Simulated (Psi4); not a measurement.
# [CHO3]− (bicarbonate) at B3LYP/6-31G(d) (Cartesian functions)

What is the vertical singlet–triplet gap of [CHO3]− (bicarbonate) at B3LYP/6-31G* (Cartesian functions)? 

Program for the calculation: Psi4 1.11.

## 1. Starting point

The species is [CHO3]− (5 atoms), typed as a singlet with charge -1. SMILES: `O=C([O-])O`. The coordinates come from a PBE0-D4/def2-TZVPD relaxation.

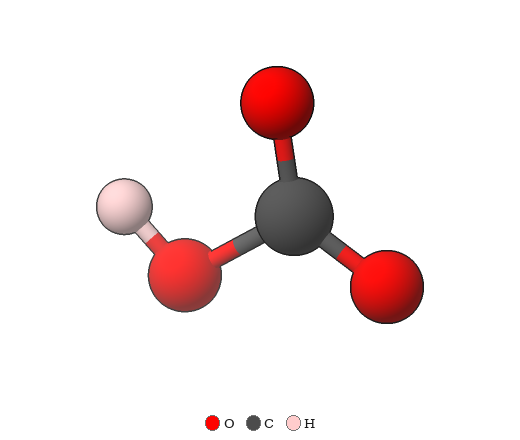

Viewed from a chosen angle; oxygen red, carbon dark grey, hydrogen pink.

## 2. The energy at B3LYP/6-31G(d) (Cartesian functions)

cho3.inp reads:

```
memory 1600 mb

molecule geom {
  -1 1
  O      0.160900    -1.120800    -0.668400
  C      0.199300    -0.303100     0.271800
  O      0.625100    -0.387700     1.423300
  O     -0.358100     0.971500    -0.056000
  H     -0.627200     0.840200    -0.970600
  units angstrom
  symmetry c1
}

set {
  basis                6-31G*
  puream               false
  e_convergence        1e-09
  d_convergence        1e-08
  scf_type             pk
  dft_radial_points    99
  dft_spherical_points 590
}

energy_value, wavefunction = energy('b3lyp', return_wfn=True)
oeprop(wavefunction, 'DIPOLE', 'WIBERG_LOWDIN_INDICES', 'QUADRUPOLE')
```

Launch:

```bash
$ psi4 -i cho3.inp -o cho3.out -n 1
```

cho3.out:

```text
Psi4 1.11 release

  Memory set to   1.490 GiB by Python driver.

   => Loading Basis Set <=

    Name: 6-31G*
    Role: ORBITAL
    Keyword: BASIS

         ---------------------------------------------------------
                                   SCF
                              RKS Reference
                        1 Threads,   1525 MiB Core
         ---------------------------------------------------------

  ==> Geometry <==

    Molecular point group: c1
    Full point group: C1

    Geometry (in Angstrom), charge = -1, multiplicity = 1:

[... 139 lines left out ...]
                        Total Energy        Delta E     RMS |[F,P]|
[... 4 lines left out ...]
   @RKS iter   3:  -264.41732858597862   -5.63175e-01   2.20891e-03 DIIS/ADIIS
[... 3 lines left out ...]
   @RKS iter   7:  -264.42501438176402   -6.23408e-06   3.09426e-05 DIIS
[... 3 lines left out ...]
   @RKS iter  11:  -264.42501576772736   -4.54747e-12   6.90981e-09 DIIS
[... 38 lines left out ...]
    Nuclear Repulsion Energy =            113.4955340107080701
[... 3 lines left out ...]
    Empirical Dispersion Energy =           0.0000000000000000
[... 17 lines left out ...]
 Dipole Y            :         -0.3755474            0.9626795            0.5871322
[... 19 lines left out ...]
 Dipole Z            :          0.4670965           -1.1166492           -0.6495527
[... 9 lines left out ...]
 ------------------------------------------------------------------------------------

  Wiberg Bond Indices using Orthogonal Lowdin Orbitals:

  Irrep: 1 Size: 5 x 5

                 1                   2                   3                   4                   5

    1     0.00000000000000     1.84538602346224     0.22050884735627     0.14760137827031     0.04501487293283
    2     1.84538602346224     0.00000000000000     1.91783370915714     1.08077310254180     0.02985026337179
    3     0.22050884735627     1.91783370915714     0.00000000000000     0.12514695698982     0.01687225207840
    4     0.14760137827031     1.08077310254180     0.12514695698982     0.00000000000000     0.85966047287585
    5     0.04501487293283     0.02985026337179     0.01687225207840     0.85966047287585     0.00000000000000

  Atomic Valences:

 #  #
 Irrep: 1
      1:    2.258511122021649
      2:    4.873843098532968
      3:    2.280361765581637
      4:    2.213181910677776
      5:    0.951397861258879

    Psi4 run time: 0:00:04.83
```

Wall time 6 s (1 thread of Intel Xeon 6975P-C (Granite Rapids), shared host); peak memory 0.7 GiB.

## 3. The triplet: energy and gradient at UB3LYP/6-31G(d) (Cartesian functions)

job.json reads:

```json
{
  "schema_name": "qcschema_input",
  "schema_version": 1,
  "molecule": {
    "schema_name": "qcschema_molecule",
    "schema_version": 2,
    "symbols": ["O", "C", "O", "O", "H"],
    "geometry": [0.30405693, -2.11800504, -1.26309294, 0.37662242, -0.57277599, 0.51362756, 1.1812678, -0.73264682, 2.68964719, -0.67671093, 1.83586893, -0.10582466, -1.18523623, 1.58774789, -1.83416818],
    "molecular_charge": -1,
    "molecular_multiplicity": 3,
    "fix_symmetry": "c1"
  },
  "driver": "gradient",
  "model": {
    "method": "b3lyp",
    "basis": "6-31G*"
  },
  "keywords": {
    "reference": "uks",
    "puream": false,
    "e_convergence": 1e-09,
    "d_convergence": 1e-08,
    "scf_type": "pk",
    "dft_radial_points": 99,
    "dft_spherical_points": 590,
    "maxiter": 200,
    "scf_properties": ["MULLIKEN_CHARGES", "QUADRUPOLE", "MAYER_INDICES"]
  }
}
```

Launch:

```bash
$ psi4 --qcschema job.json -n 1 --memory 1600MB
```

stdout:

```text
Psi4 1.11 release

  ==> Input QCSchema <==

[... 27 lines left out ...]
                                'e_convergence': 1e-09,
[... 7 lines left out ...]
                   'protocols': {'error_correction': {'default_policy': True, 'policies': None},
[... 171 lines left out ...]
   @UKS iter   2:  -263.49536111343286    4.42814e-01   1.94998e-02 DIIS/ADIIS
[... 5 lines left out ...]
   @UKS iter   8:  -264.18351420616597   -1.26632e-04   1.99772e-04 DIIS/ADIIS
[... 5 lines left out ...]
   @UKS iter  14:  -264.18358992538140   -7.76481e-11   1.10553e-07 DIIS
[... 5 lines left out ...]
   @UKS iter  20:  -264.18358992588082   -4.54747e-11   9.52654e-09 DIIS
[... 13 lines left out ...]
   @S   Observed:                1.000000000E+00
[... 51 lines left out ...]
    DFT Exchange-Correlation Energy =     -25.8161757002212227
[... 28 lines left out ...]
 Dipole Z            :          0.5700475           -1.1166492           -0.5466017
[... 140 lines left out ...]
    XC_HYB_GGA_XC_B3LYP:  1.00E-15

   => Molecular Quadrature <=

    Radial Scheme          =       TREUTLER
    Pruning Scheme         =           NONE
    Nuclear Scheme         =       TREUTLER

    Blocking Scheme        =         OCTREE
    BS radius alpha        =              1
    Pruning alpha          =              1
    Radial Points          =             99
    Spherical Points       =            590
    Total Points           =         275968
    Total Blocks           =           2061
    Max Points             =            256
    Max Functions          =             61
    Weights Tolerance      =       1.00E-15

  -Total Gradient:
     Atom            X                  Y                   Z
    ------   -----------------  -----------------  -----------------
       1       -0.008587014259     0.109132748993     0.085563276230
       2        0.055689385002    -0.111807958458     0.048776589767
       3       -0.060393072817     0.035068691279    -0.140064416358
       4        0.010314774860    -0.032830417665    -0.003312039449
       5        0.002970711900     0.000442669369     0.009027238861

	total time  =          1 seconds =       0.02 minutes

    Psi4 run time: 0:00:13.77
```

The result, in JSON:

```text
{
 "driver": "gradient",
 "model": {
  "method": "b3lyp",
  "basis": "6-31G*"
 },
 "success": true,
 "return_result": [-0.008587014258921409, 0.109132748992884, 0.08556327623018023, 0.05568938500210294, -0.11180795845817254, 0.04877658976700794, -0.0603930728169889, 0.03506869127923325, -0.14006441635752415, 0.010314774859583663, -0.032830417665013156, -0.0033120394493919847, 0.002970711899530812, 0.0004426693692686952, 0.009027238861412407],
 "properties": {
  "calcinfo_nbasis": 62,
  "calcinfo_nmo": 62,
  "calcinfo_nalpha": 17,
  "calcinfo_nbeta": 15,
  "calcinfo_natom": 5,
  "nuclear_repulsion_energy": 113.49553409608096,
  "return_energy": -264.1835899258808,
  "return_gradient": [-0.008587014258921409, 0.109132748992884, 0.08556327623018023, 0.05568938500210294, -0.11180795845817254, 0.04877658976700794, -0.0603930728169889, 0.03506869127923325, -0.14006441635752415, 0.010314774859583663, -0.032830417665013156, -0.0033120394493919847, 0.002970711899530812, 0.0004426693692686952, 0.009027238861412407],
  "scf_one_electron_energy": -596.6907237121495,
  "scf_two_electron_energy": 244.82777539040893,
  "scf_xc_energy": -25.816175700221223,
  "scf_dipole_moment": [-0.2967667296749005, 0.3109934156348706, -0.5466016967082411],
  "scf_total_energy": -264.1835899258808,
  "scf_total_gradient": [-0.008587014258921409, 0.109132748992884, 0.08556327623018023, 0.05568938500210294, -0.11180795845817254, 0.04877658976700794, -0.0603930728169889, 0.03506869127923325, -0.14006441635752415, 0.010314774859583663, -0.032830417665013156, -0.0033120394493919847, 0.002970711899530812, 0.0004426693692686952, 0.009027238861412407],
  "scf_iterations": 20
 }
}
```

Run time: 15 s. Hardware: 1 thread of Intel Xeon 6975P-C (Granite Rapids), shared host; peak memory 0.7 GiB.

## 4. Results

Level: B3LYP/6-31G* (Cartesian functions).

```
                                        quantity          value
                           singlet: total energy  -264.42502 Eh
                            singlet: HOMO energy        0.04 eV
                            singlet: LUMO energy        7.99 eV
                          singlet: HOMO–LUMO gap        7.95 eV
                           triplet: total energy  -264.18359 Eh
     triplet: HOMO energy (highest over α and β)        6.62 eV
                                   triplet: ⟨S²⟩          2.011
               triplet: largest force on an atom     8.048 eV/Å
vertical energy of the triplet above the singlet       6.570 eV
```

**Reading.** The triplet holds its last electron at positive energy: it is probably unbound, and the gap below is then set by the finite basis. At this shape the triplet lies 6.57 eV (634 kJ/mol) above the singlet. For an anion a state so high probably lies above electron detachment. The HOMO of this anion lies above zero, so its frontier levels hang on the basis. The HOMO (singlet) lies at positive energy, 0.04 eV: either the electron is unbound or self-interaction and a compact basis push the level up; values depend on the basis. The HOMO (triplet) lies at positive energy, 6.62 eV: either the electron is unbound or self-interaction and a compact basis push the level up; values depend on the basis.
